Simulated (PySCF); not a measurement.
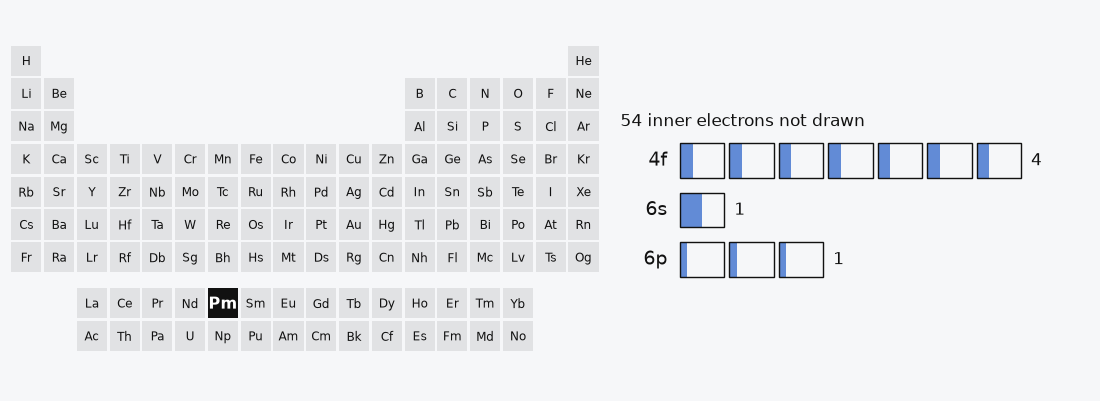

Fig. 1: Left, the place of promethium in the periodic table; right, the outer shells of the nominal configuration: a box for each of the 2l + 1 orbitals, shaded by the share of the shell that is filled, with the electron count at the right.

# Pm⁺: atomic calculation

System: Pm⁺, configuration 1s2 2s2 2p6 3s2 3p6 3d10 4s2 4p6 4d10 4f4 5s2 5p6 6s1 6p1, multiplicity 7.
Method: unrestricted LDA, cc-pVDZ-X2C, spin-free X2C-1e, Gaussian nucleus (PySCF).

**Key numbers**

| quantity | value |
| --- | --- |
| outcome | converged |
| total energy | −10011.5799 hartree |
| ⟨S²⟩ | 12.001 |
| ⟨L²⟩ | 36.04 |
| SCF iterations | 6 |
| hardware | 1 CPU thread, shared host |
| CPU time | 1.2 s (integrals apart) |

**Notes**

The driver held the occupations shell by shell, and empty f and d levels lie below the filled 6p. The script shown fixes the counts by irreducible representation only, so by itself it can fall to another configuration. This is not the ground configuration of the species. ⟨L²⟩ departs from that of the intended term, so the determinant mixes terms.

**Input file**
```python
from pyscf import gto, scf, dft, mp, cc
import basis_set_exchange as bse
mol = gto.M(atom="Pm 0 0 0", charge=1, spin=6, symmetry="D2h",
            basis=gto.basis.parse(bse.get_basis("cc-pVDZ-X2C", elements=["Pm"], fmt="nwchem")),
            nucmod="G")
mf = dft.UKS(mol, xc="LDA,VWN").sfx2c1e()
mf.irrep_nelec = {'Ag': (10, 9), 'B1g': (2, 2), 'B2g': (2, 2), 'B3g': (2, 2), 'Au': (1, 0), 'B1u': (7, 4), 'B2u': (5, 4), 'B3u': (4, 4)}
mf.kernel()
```

The script is an equivalent of what the driver set up; the driver started from orbitals of its own, so the log can be shorter than this script's would be, and it computed the properties (radii, ⟨L²⟩, response) afterwards. It held the occupations shell by shell, which the script's counts by irreducible representation don't always enforce.

**The program's output (extracts)**
```
damping factor = 0
level_shift factor = 0
DIIS = <class 'pyscf.scf.diis.CDIIS'>
diis_start_cycle = 1
diis_space = 10
diis_damp = 0
SCF conv_tol = 1e-09
SCF conv_tol_grad = None
number electrons alpha = 33  beta = 27
XC functionals = LDA,VWN
    P. A. M. Dirac.,  Math. Proc. Cambridge Philos. Soc. 26, 376 (1930)
    F. Bloch.,  Z. Phys. 57, 545 (1929)
    S. H. Vosko, L. Wilk, and M. Nusair.,  Can. J. Phys. 58, 1200 (1980)
cycle= 1 E= -10011.5784028679  delta_E= -0.0172  |g|= 0.105  |ddm|= 0.789
cycle= 2 E= -10011.5781773084  delta_E= 0.000226  |g|= 0.103  |ddm|= 0.109
cycle= 3 E= -10011.5798470185  delta_E= -0.00167  |g|= 0.00899  |ddm|= 0.0582
cycle= 4 E= -10011.5798649028  delta_E= -1.79e-05  |g|= 0.000144  |ddm|= 0.0177
cycle= 5 E= -10011.5798649062  delta_E= -3.4e-09  |g|= 2.7e-05  |ddm|= 0.00157
cycle= 6 E= -10011.5798649064  delta_E= -1.69e-10  |g|= 2.83e-06  |ddm|= 0.000235
converged SCF energy = -10011.5798649064  <S^2> = 12.000712  2S+1 = 7.0002033
```

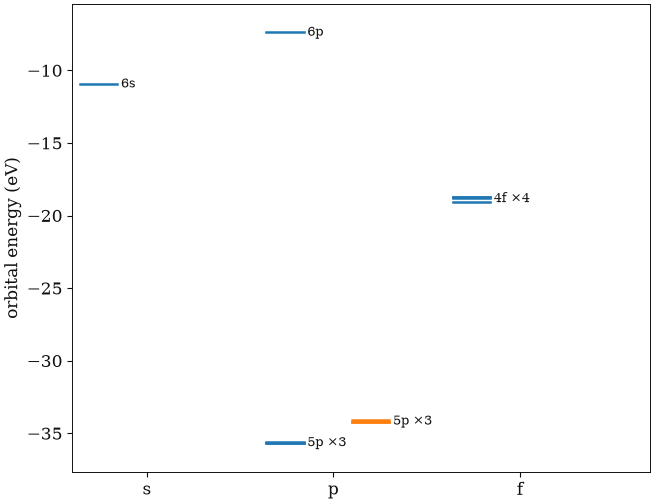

Fig. 2: Orbital energies of the mean field, from the top down to −35.7 eV, by angular momentum, α spin at the left of each column and β at the right; ×n counts the orbitals under one label. Empty levels that the record names by l alone aren't drawn. The highest filled orbital is 6p α at −7.38 eV, the lowest empty one f α at −18.5 eV.
